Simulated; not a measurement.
# Simulated STM of Ag(111)-c(4x2)-Na, fcc site

What would an STM show on Ag(111)-c(4x2)-Na, fcc site at several biases?

Method: plane-wave DFT, PBE, built-in PAW, in the first sound run; inputs show where later runs differ.

### 1. Set-up

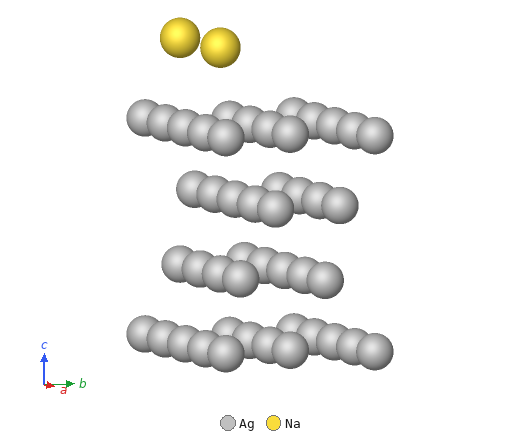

The cell as given, from the side, with the c axis up (silver light grey, sodium yellow). 2×1×1 cells are drawn. Some periodic images of atoms are drawn too.

The cell holds 17 atoms: 16 Ag and 1 Na. Cell: a = 5.784 Å, b = 5.009 Å, c = 26.781 Å, α = 90.0°, β = 90.0°, γ = 90.0°. Vacuum lies along c.

### 2. Relaxation

The structure is relaxed first, because levels and dipoles at a surface follow the positions of the outer atoms.

input.yaml reads:

```yaml
crystal:
  lattice:
    - [5.7841334701, 0.0, 0.0]
    - [0.0, 5.009206524, 0.0]
    - [0.0, 0.0, 26.7805609316]
  atoms:
    - { symbol: Ag, position: [0.0, 0.0, 0.3173943974] }
    - { symbol: Ag, position: [0.25, 0.5, 0.3173943974] }
    - { symbol: Ag, position: [0.5, 0.0, 0.3173943974] }
    - { symbol: Ag, position: [0.75, 0.5, 0.3173943974] }
    - { symbol: Ag, position: [0.0, 0.66666667, 0.4055688986] }
    - { symbol: Ag, position: [0.25, 0.16666667, 0.4055688986] }
    - { symbol: Ag, position: [0.5, 0.66666667, 0.4055688986] }
    - { symbol: Ag, position: [0.75, 0.16666667, 0.4055688986] }
    - { symbol: Ag, position: [0.0, 0.33333333, 0.4937433998] }
    - { symbol: Ag, position: [0.25, 0.83333333, 0.4937433998] }
    - { symbol: Ag, position: [0.5, 0.33333333, 0.4937433998] }
    - { symbol: Ag, position: [0.75, 0.83333333, 0.4937433998] }
    - { symbol: Ag, position: [0.0, 0.0, 0.5819179009] }
    - { symbol: Ag, position: [0.25, 0.5, 0.5819179009] }
    - { symbol: Ag, position: [0.5, 0.0, 0.5819179009] }
    - { symbol: Ag, position: [0.75, 0.5, 0.5819179009] }
    - { symbol: Na, position: [0.25, 0.1666666667, 0.6826056026] }
kpoints:
  mp_grid: { grid: [5, 6, 1] }
hamiltonian:
  xc: pbe
scf:
  occupations: { method: fermi_dirac, width: 0.1 }
  convergence: { dr2_threshold: 1.0e-08 }
efield:
  axis: 3
  dipole_correction: true
  ramp_position: 0.97
  ramp_width: 0.06
relax:
  f_tol: 0.015
  max_steps: 90
  constraints: [{ sites: [0, 1, 2, 3, 4, 5, 6, 7] }]
output:
  write_potential: true
  write_density: true
  volumetric_format: npy
```

Started as:

```console
$ dft run input.yaml --threads 4 --pin off --max-ram 12288MiB --backend cpu --events-out ev --progress --plain --runs-dir out
```

Numbers of over 12 decimals in the logs are rounded to 6 here.

The program printed:

```text
Engine: dft, x86_64-unknown-linux-gnu
Pseudopotentials: kind: paw
Pseudopotential: Ag, paw, valence charge 19, recommended cutoff 420 eV (normal), Ag.paw
Pseudopotential: Na, paw, valence charge 9, recommended cutoff 420 eV (normal), Na.paw
Functional definition: PBE
  parameter kappa = 0.804
  parameter beta = 0.066725
  exchange = pbe_x(kappa = kappa, mu = beta*pi^2/3)
  correlation = pbe_c(beta = beta)
Crystal: 17 atoms, lattice volume = 775.938 Å³
Basis set: ecut = 420 eV, 15211 PW (Γ), exchange–correlation on 80×72×360 points (8 copies of the dense FFT grid, shifted against one another)
Bands: 188, of which v1, the nominal top of the filled ones, is band 157 counted from 1 (156 counted from 0)
Symmetry: 2 space group operations
Space group: Pm (ITA 6), of the structure as read, at distance tolerance 9.2e-5 Å
k-points: 12 of 30 (time reversal used)
Non-local potential: Ag, projectors of the file, l = 0: 3, l = 1: 2, l = 2: 2, l = 3: 1
Non-local potential: Na, projectors of the file, l = 0: 3, l = 1: 2, l = 2: 1
PAW form: soft (Blöchl's): semilocal exchange-correlation on the pseudo side does not see the compensation charge
PAW one-centre angular grid: Ag, 590 points (default); XC on 64 Gauss nodes
PAW one-centre angular grid: Na, 110 points (default); XC on 64 Gauss nodes
Initial density: superposition of atomic densities (neutral atoms: chi_scale 0, normalization atom), corrected by the library's trained network
Initial wavefunctions: pseudopotential atomic-orbital guess
Functional: x = pbe(κ = 0.804, μ = 0.219515), c = pbe(β = 0.066725)
SCF iter   1: F=—  HF=-122932.893708 eV  |F-HF|=—  |Δ(HF+E_count)|=         —  Δρ=1.25e-3  dr2=7.45e-2  ethr=1.77e-3  p=0.399 e·Å  D=9.29e-2 V/Å  ΔV_dip=-2.49 eV  dr2_dipole=2.27e-4  V_vac-E_F(+/−)=1.93/4.42 eV  ⟨swp⟩=6.3  Hψ=8695  notcnv=0  defer=126
efield: sawtooth ramp at fractional position 0.9700 (set: `efield.ramp_position`, or a place that a band, a saddle search or an elastic batch's reference lends), width 0.0600; the density the first Hamiltonian is built on has a dipole p = 0.399 e·Å; the dipole correction subtracts the counter field D = 9.29e-2 V/Å, which shifts the + side's vacuum level by -2.49 eV against the − side's; the planar-averaged density in the ramp window peaks in size at 7.6e-6 e/Å³
preconditioner: auto → LDOS  [metal: Δε(μ)=0.028 eV  Ē_g=9.055 eV  σ=0.100 eV  W_gap=0.07  n_scr=160 (ndim 8)  ℏωp=18.0 eV  f_vac=0.586  D(μ)=6.12/eV (n_scr^D=20)  β→1.0]
SCF iter   2: F=—  HF=-122932.902653 eV  |F-HF|=—  |Δ(HF+E_count)|=   8.94e-3  Δρ=8.91e-4  dr2=8.45e-3  ethr=2.38e-5  p=0.393 e·Å  D=9.16e-2 V/Å  ΔV_dip=-2.45 eV  dr2_dipole=2.59e-5  V_vac-E_F(+/−)=2.00/4.45 eV  ⟨swp⟩=2.4  Hψ=4687  notcnv=0  defer=186
SCF iter   3: F=—  HF=-122932.901974 eV  |F-HF|=—  |Δ(HF+E_count)|=   6.79e-4  Δρ=5.78e-4  dr2=3.73e-3  ethr=2.70e-6  p=0.393 e·Å  D=9.17e-2 V/Å  ΔV_dip=-2.46 eV  dr2_dipole=4.73e-5  V_vac-E_F(+/−)=2.01/4.46 eV  ⟨swp⟩=2.1  Hψ=3966  notcnv=0  defer=186
SCF iter   4: F=—  HF=-122932.901316 eV  |F-HF|=—  |Δ(HF+E_count)|=   6.58e-4  Δρ=1.45e-4  dr2=4.09e-4  ethr=1.19e-6  p=0.393 e·Å  D=9.16e-2 V/Å  ΔV_dip=-2.45 eV  dr2_dipole=1.47e-6  V_vac-E_F(+/−)=2.01/4.46 eV  ⟨swp⟩=2.0  Hψ=3112  notcnv=0  defer=186
SCF iter   5: F=—  HF=-122932.901250 eV  |F-HF|=—  |Δ(HF+E_count)|=   6.59e-5  Δρ=4.81e-5  dr2=2.30e-5  ethr=1.31e-7  p=0.393 e·Å  D=9.16e-2 V/Å  ΔV_dip=-2.45 eV  dr2_dipole=4.37e-7  V_vac-E_F(+/−)=2.01/4.46 eV  ⟨swp⟩=2.0  Hψ=3115  notcnv=0  defer=186
SCF iter   6: F=—  HF=-122932.901094 eV  |F-HF|=—  |Δ(HF+E_count)|=   1.56e-4  Δρ=8.33e-6  dr2=1.49e-6  ethr=7.35e-9  p=0.392 e·Å  D=9.15e-2 V/Å  ΔV_dip=-2.45 eV  dr2_dipole=5.03e-7  V_vac-E_F(+/−)=2.01/4.46 eV  ⟨swp⟩=2.2  Hψ=3672  notcnv=0  defer=184
SCF iter   7: F=—  HF=-122932.901095 eV  |F-HF|=—  |Δ(HF+E_count)|=   5.74e-7  Δρ=4.17e-6  dr2=3.79e-7  ethr=4.75e-10  p=0.392 e·Å  D=9.14e-2 V/Å  ΔV_dip=-2.45 eV  dr2_dipole=2.03e-7  V_vac-E_F(+/−)=2.01/4.46 eV  ⟨swp⟩=2.5  Hψ=3157  notcnv=0  defer=184
SCF iter   8: F=—  HF=-122932.901095 eV  |F-HF|=—  |Δ(HF+E_count)|=   2.19e-7  Δρ=1.87e-6  dr2=5.26e-8  ethr=1.21e-10  p=0.392 e·Å  D=9.14e-2 V/Å  ΔV_dip=-2.45 eV  dr2_dipole=1.38e-8  V_vac-E_F(+/−)=2.01/4.46 eV  ⟨swp⟩=2.7  Hψ=3140  notcnv=0  defer=184
SCF iter   9: F=-122932.901095 eV  HF=-122932.901095 eV  |F-HF|=9.02e-10  |Δ(HF+E_count)|=   1.57e-8  Δρ=6.09e-7  dr2=5.95e-9  ethr=3.19e-12  p=0.392 e·Å  D=9.14e-2 V/Å  ΔV_dip=-2.45 eV  dr2_dipole=1.08e-10  V_vac-E_F(+/−)=2.01/4.46 eV  ⟨swp⟩=9.0  Hψ=13265  notcnv=0
SCF 1 converged in 9 iterations: F = -122932.901095 eV  dr2 = 5.95e-9
  greatest PAW one-centre occupation: 1.000 electrons in one spin orbital (limit 2), on the Ag atom at site 13 (counted from 0), in its partial waves of l = 0
relax step   1: F+E_penalty+E_count = -122932.90109510 eV  Δ(F+E_penalty+E_count) = +0.000e0 eV  max|allowed force component| = 4.187e-1 eV/Å  Δτ_max = 0.0000 Å  (9 SCF iters, accepted)
Initial density: handed on by an earlier stage of this run
Initial wavefunctions: those handed on with the density
iter 1 solved again at ethr=2.68e-5 eV; its pass at ethr=3.10e-3 eV (dr2=8.40e-2 eV) is discarded
SCF iter   1: F=—  HF=-122932.996524 eV  |F-HF|=—  |Δ(HF+E_count)|=         —  Δρ=3.06e-3  dr2=8.79e-2  ethr=2.68e-5  p=0.392 e·Å  D=9.14e-2 V/Å  ΔV_dip=-2.45 eV  dr2_dipole=1.21e-2  V_vac-E_F(+/−)=2.02/4.47 eV  ⟨swp⟩=2.0  Hψ=8446  notcnv=0  defer=161
efield: sawtooth ramp at fractional position 0.9700 (set: `efield.ramp_position`, or a place that a band, a saddle search or an elastic batch's reference lends), width 0.0600; the density the first Hamiltonian is built on has a dipole p = 0.392 e·Å; the dipole correction subtracts the counter field D = 9.14e-2 V/Å, which shifts the + side's vacuum level by -2.45 eV against the − side's; the planar-averaged density in the ramp window peaks in size at 4.0e-6 e/Å³
preconditioner: auto → LDOS  [metal: Δε(μ)=0.016 eV  Ē_g=9.014 eV  σ=0.100 eV  W_gap=0.04  n_scr=160 (ndim 8)  ℏωp=18.0 eV  f_vac=0.583  D(μ)=6.20/eV (n_scr^D=20)  β→1.0]
SCF iter   2: F=—  HF=-122932.989012 eV  |F-HF|=—  |Δ(HF+E_count)|=   7.51e-3  Δρ=2.35e-3  dr2=8.50e-2  ethr=2.68e-5  p=0.389 e·Å  D=9.07e-2 V/Å  ΔV_dip=-2.43 eV  dr2_dipole=1.21e-2  V_vac-E_F(+/−)=2.03/4.46 eV  ⟨swp⟩=2.0  Hψ=3739  notcnv=0  defer=161
SCF iter   3: F=—  HF=-122932.972843 eV  |F-HF|=—  |Δ(HF+E_count)|=   1.62e-2  Δρ=3.39e-4  dr2=3.15e-3  ethr=2.68e-5  p=0.391 e·Å  D=9.12e-2 V/Å  ΔV_dip=-2.44 eV  dr2_dipole=4.27e-4  V_vac-E_F(+/−)=2.02/4.46 eV  ⟨swp⟩=2.0  Hψ=3367  notcnv=0  defer=161
[...]
SCF iter   1: F=—  HF=-122933.011971 eV  |F-HF|=—  |Δ(HF+E_count)|=         —  Δρ=4.37e-4  dr2=1.85e-3  ethr=2.10e-6  p=0.403 e·Å  D=9.39e-2 V/Å  ΔV_dip=-2.51 eV  dr2_dipole=2.38e-4  V_vac-E_F(+/−)=1.94/4.45 eV  ⟨swp⟩=3.8  Hψ=5357  notcnv=0  defer=196
efield: sawtooth ramp at fractional position 0.9700 (set: `efield.ramp_position`, or a place that a band, a saddle search or an elastic batch's reference lends), width 0.0600; the density the first Hamiltonian is built on has a dipole p = 0.403 e·Å; the dipole correction subtracts the counter field D = 9.39e-2 V/Å, which shifts the + side's vacuum level by -2.51 eV against the − side's; the planar-averaged density in the ramp window peaks in size at 2.1e-6 e/Å³
preconditioner: auto → LDOS  [metal: Δε(μ)=0.061 eV  Ē_g=9.066 eV  σ=0.100 eV  W_gap=0.15  n_scr=160 (ndim 8)  ℏωp=18.0 eV  f_vac=0.584  D(μ)=5.86/eV (n_scr^D=14)  β→1.0]
SCF iter   2: F=—  HF=-122933.011788 eV  |F-HF|=—  |Δ(HF+E_count)|=   1.83e-4  Δρ=3.45e-4  dr2=1.45e-3  ethr=5.90e-7  p=0.404 e·Å  D=9.42e-2 V/Å  ΔV_dip=-2.52 eV  dr2_dipole=5.38e-5  V_vac-E_F(+/−)=1.93/4.45 eV  ⟨swp⟩=2.0  Hψ=4130  notcnv=0  defer=196
SCF iter   3: F=—  HF=-122933.011434 eV  |F-HF|=—  |Δ(HF+E_count)|=   3.54e-4  Δρ=6.23e-5  dr2=3.32e-5  ethr=4.63e-7  p=0.403 e·Å  D=9.41e-2 V/Å  ΔV_dip=-2.52 eV  dr2_dipole=2.15e-6  V_vac-E_F(+/−)=1.93/4.45 eV  ⟨swp⟩=2.0  Hψ=3481  notcnv=0  defer=196
SCF iter   4: F=—  HF=-122933.011430 eV  |F-HF|=—  |Δ(HF+E_count)|=   3.97e-6  Δρ=3.97e-5  dr2=1.44e-5  ethr=1.06e-8  p=0.403 e·Å  D=9.39e-2 V/Å  ΔV_dip=-2.51 eV  dr2_dipole=5.40e-7  V_vac-E_F(+/−)=1.94/4.45 eV  ⟨swp⟩=3.0  Hψ=4115  notcnv=0  defer=196
SCF iter   5: F=—  HF=-122933.011307 eV  |F-HF|=—  |Δ(HF+E_count)|=   1.23e-4  Δρ=5.81e-6  dr2=1.02e-6  ethr=4.59e-9  p=0.402 e·Å  D=9.38e-2 V/Å  ΔV_dip=-2.51 eV  dr2_dipole=2.75e-7  V_vac-E_F(+/−)=1.94/4.45 eV  ⟨swp⟩=2.0  Hψ=3850  notcnv=0  defer=196
SCF iter   6: F=—  HF=-122933.011307 eV  |F-HF|=—  |Δ(HF+E_count)|=   2.59e-7  Δρ=6.38e-6  dr2=4.79e-7  ethr=3.27e-10  p=0.402 e·Å  D=9.37e-2 V/Å  ΔV_dip=-2.51 eV  dr2_dipole=4.82e-8  V_vac-E_F(+/−)=1.94/4.45 eV  ⟨swp⟩=2.3  Hψ=3318  notcnv=0  defer=196
SCF iter   7: F=—  HF=-122933.011307 eV  |F-HF|=—  |Δ(HF+E_count)|=   2.81e-8  Δρ=8.74e-7  dr2=2.28e-8  ethr=1.53e-10  p=0.402 e·Å  D=9.37e-2 V/Å  ΔV_dip=-2.51 eV  dr2_dipole=7.06e-9  V_vac-E_F(+/−)=1.94/4.45 eV  ⟨swp⟩=2.2  Hψ=3309  notcnv=0  defer=196
SCF iter   8: F=-122933.011307 eV  HF=-122933.011307 eV  |F-HF|=2.14e-9  |Δ(HF+E_count)|=   2.72e-9  Δρ=5.73e-7  dr2=3.43e-9  ethr=3.19e-12  p=0.402 e·Å  D=9.37e-2 V/Å  ΔV_dip=-2.51 eV  dr2_dipole=2.31e-10  V_vac-E_F(+/−)=1.94/4.45 eV  ⟨swp⟩=8.6  Hψ=13148  notcnv=0
SCF 4 converged in 8 iterations: F = -122933.011307 eV  dr2 = 3.43e-9
relax step   4: F+E_penalty+E_count = -122933.01130739 eV  Δ(F+E_penalty+E_count) = -1.069e-3 eV  max|allowed force component| = 8.154e-3 eV/Å  Δτ_max = 0.0305 Å  (8 SCF iters, accepted)
NSCF: frozen V_eff on 12 k-points
the band table was solved once a step of the walk had ended and its energy, with any forces and stress, was formed, with the checks that follow a solve (9918 applications of the Hamiltonian). They found nothing against the state; the energy, forces and stress were not computed again (output.eigenvalues in the input reference)
WARN: The output density's exchange-correlation potential varies sharply where the density is thin. Do not read a vacuum level from v_tot or v_xc, or from such a field of the output density. On a cell that repeats whose density bears no net charge and no dipole along the vacuum's axis use v_es (v_loc + v_h of the components); under efield.dipole_correction with no amplitude use v_es + v_field, which holds any externa [...]
SCF converged after 8 iterations
Free energy (F): -122933.011307 eV
Harris-Foulkes:  -122933.011307 eV  (|F-HF|=2.14e-9)
Internal energy: -122932.820196 eV  (E = F + TS)
E sigma→0 (E₀):  -122932.915752 eV
Entropy (-TS):   -0.191111 eV (-11.242 meV/atom)
Fermi energy:    4.287614 eV
Dipole field:    D = 0.093683 V/Å  (p = 0.401721 e·Å, saw-weighted, corrected)
Work function:   Φ+ = 1.9412 eV   Φ− = 4.4501 eV
Levels:          The Fermi level and band energies are counted from a zero that moves with the ramp; work functions are not
--- Per-component energies (eV) ---
  E_band       = -7906.334203
  E_kinetic    = 8555.784135
  E_local      = -584048.122781  (includes V_loc(G=0)·N_el)
  E_nonlocal   = 1396.626172
  E_hartree    = 288293.553431
  E_xc         = -2992.280787
  E_vxc        = -3801.864609  (∫ρ·V_xc dr)
  E_paw        = -62697.935475  (= ΣΔE_a)
  E_vpaw       = -6629.210296  (= ΣTr[D̂ρ^β])
  E_aug_tail   = 0.005176  (compensation charges beyond the density's cutoff)
  E_efield     = 0.018817  (sawtooth field / dipole correction)
  E_vefield    = 33.320874  (∫n·V_field dr)
  E_ewald      = 228559.531115
  E_smearing   = -0.191111  (= −TS)
  E_closure    = -0.000000  (closes the sum)
  Σ components = -122933.011307   (vs F -122933.011307, Δ=0.00e0)
--- Forces (eV/Å), atoms counted from 1 ---
  atom   1  Ag     0.00889681    -0.00228317    -0.14680401
  atom   2  Ag     0.00000000    -0.00264763    -0.14648989
  atom   3  Ag    -0.00889681    -0.00228317    -0.14680401
  atom   4  Ag     0.00000000    -0.00467107    -0.14975799
  atom   5  Ag    -0.01934953    -0.00707338     0.13537244
  atom   6  Ag     0.00000000     0.02020434     0.14874009
  atom   7  Ag     0.01934953    -0.00707338     0.13537244
  atom   8  Ag     0.00000000     0.00029516     0.16854961
  atom   9  Ag     0.00086092     0.00008352     0.00344423
  atom  10  Ag     0.00000000     0.00232678     0.00174952
  atom  11  Ag    -0.00086092     0.00008352     0.00344423
  atom  12  Ag     0.00000000    -0.00022322    -0.00102789
  atom  13  Ag    -0.00533612     0.00084548    -0.00599106
  atom  14  Ag     0.00000000     0.00815428    -0.00343829
  atom  15  Ag     0.00533612     0.00084548    -0.00599106
  atom  16  Ag     0.00000000    -0.00159273     0.00219500
  atom  17  Na     0.00000000    -0.00496941     0.00742269
  max |Σ_I F_I| component: 2.14e-5 eV/Å
--- Band table (eV; the first three rows and the last of 12) ---
  k-point 0: bands = [... 153 lower, 3.9787, 4.0476, 4.4070, 4.6863, 4.6872, 5.0825, 5.1380, 5.6274, ... 27 higher]
  k-point 1: bands = [... 153 lower, 3.6702, 4.0149, 4.0193, 4.3735, 4.7081, 4.7136, 5.0091, 5.3036, ... 27 higher]
  k-point 2: bands = [... 153 lower, 3.6367, 3.7447, 4.1922, 4.1942, 4.8428, 4.8646, 5.1002, 5.7304, ... 27 higher]
  k-point 11: bands = [... 153 lower, 2.2155, 2.7834, 2.8214, 3.4010, 3.4518, 4.2226, 4.2742, 5.3070, ... 27 higher]
--- Relaxed structure (4 steps of the walk, 4 accepted, 0 SCFs on fresh bases) ---
  F+E_penalty+E_count = -122933.01130739 eV   max|allowed force component| = 8.154e-3 eV/Å
  atoms:
    - { symbol: Ag, position: [0.0, 0.0, 0.3173943974] }
    - { symbol: Ag, position: [0.25, 0.5, 0.3173943974] }
    - { symbol: Ag, position: [0.5, 0.0, 0.3173943974] }
    - { symbol: Ag, position: [0.75, 0.5, 0.3173943974] }
    - { symbol: Ag, position: [0.0, 0.66666667, 0.4055688986] }
    - { symbol: Ag, position: [0.25, 0.16666667, 0.4055688986] }
    - { symbol: Ag, position: [0.5, 0.66666667, 0.4055688986] }
    - { symbol: Ag, position: [0.75, 0.16666667, 0.4055688986] }
    - { symbol: Ag, position: [-0.000749198, 0.337531, 0.495510] }
    - { symbol: Ag, position: [0.25, 0.836854, 0.494628] }
    - { symbol: Ag, position: [0.500749, 0.337531, 0.495510] }
    - { symbol: Ag, position: [0.75, 0.835010, 0.495501] }
    - { symbol: Ag, position: [-0.00188027, 0.00358421, 0.585155] }
    - { symbol: Ag, position: [0.25, 0.510390, 0.586076] }
    - { symbol: Ag, position: [0.501880, 0.00358421, 0.585155] }
    - { symbol: Ag, position: [0.75, 0.502407, 0.589162] }
    - { symbol: Na, position: [0.25, 0.168105, 0.675706] }
```

The job ended after 2.1 min (4 threads of Intel Xeon Platinum 8488C (Sapphire Rapids), shared host; peak memory 3.3 GiB; 7.9 min of CPU time).

Relaxation path:

```csv
step,energy less that of the first step (eV),largest force component (eV/Å)
1,0.0000,0.4187
2,-0.0717,0.3450
3,-0.1091,0.0212
4,-0.1102,0.0082
```

Forces are held to the 2 operations that the run works with; a distortion that breaks them can't arise in this run.

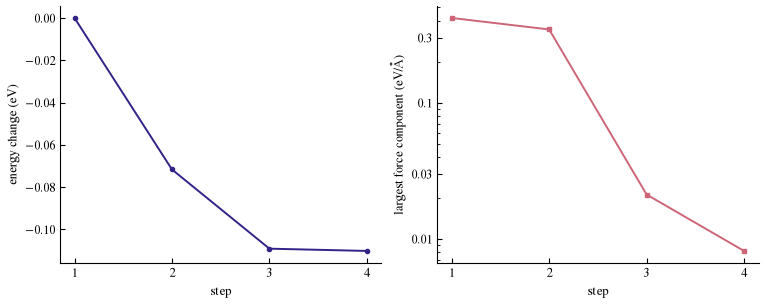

Energy and largest force along the relaxation.

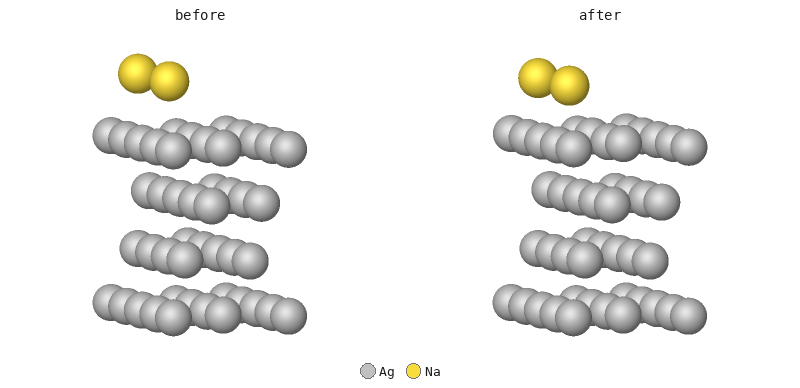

Before and after, at one scale.

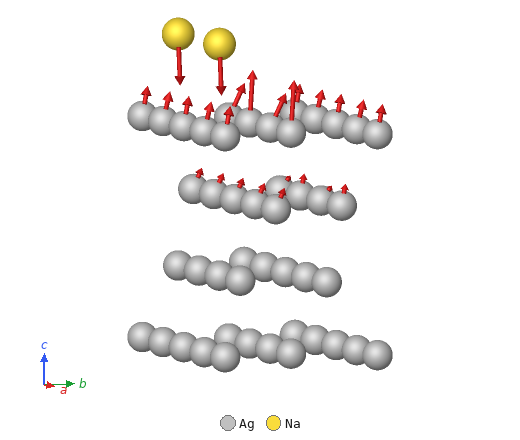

Displacements in the relaxation, exaggerated; the longest in the cell stands for 0.19 Å. 2×1×1 cells are drawn. Some periodic images of atoms are drawn too.

The atoms that moved most (Å):

| atom | dx | dy | dz | length |
| --- | --- | --- | --- | --- |
| Ag16 | 0.000 | 0.012 | 0.194 | 0.194 |
| Na17 | 0.000 | 0.007 | -0.185 | 0.185 |
| Ag14 | 0.000 | 0.052 | 0.111 | 0.123 |
| Ag13 | -0.011 | 0.018 | 0.087 | 0.089 |
| Ag15 | 0.011 | 0.018 | 0.087 | 0.089 |
| Ag11 | 0.004 | 0.021 | 0.047 | 0.052 |
| Ag9 | -0.004 | 0.021 | 0.047 | 0.052 |
| Ag12 | 0.000 | 0.008 | 0.047 | 0.048 |

This step gave:

```yaml
energy_at_zero_smearing: -122932.9158 eV
work_function_upper_face: 1.941 eV
work_function_lower_face: 4.450 eV
dipole_along_the_normal: 0.4017 e·Å
step_between_the_vacuum_levels: -2.509 eV
```

The relaxation took 4 steps and lowered the energy by 0.11 eV; the largest force on the free atoms ends at 0.0082 eV/Å.

The work function of the upper face is 1.94 eV.

[end of part 1 of 3]

[Logs are printed without paths, hosts, clocks, repeated set-up lines and the standing remarks that a program may print on its own settings, such as how far it seeks lower states.]

[Hosts, paths, dates, database ids (printed as entryN), source tags and the programs' standing remarks are cut or masked in the printed files.]
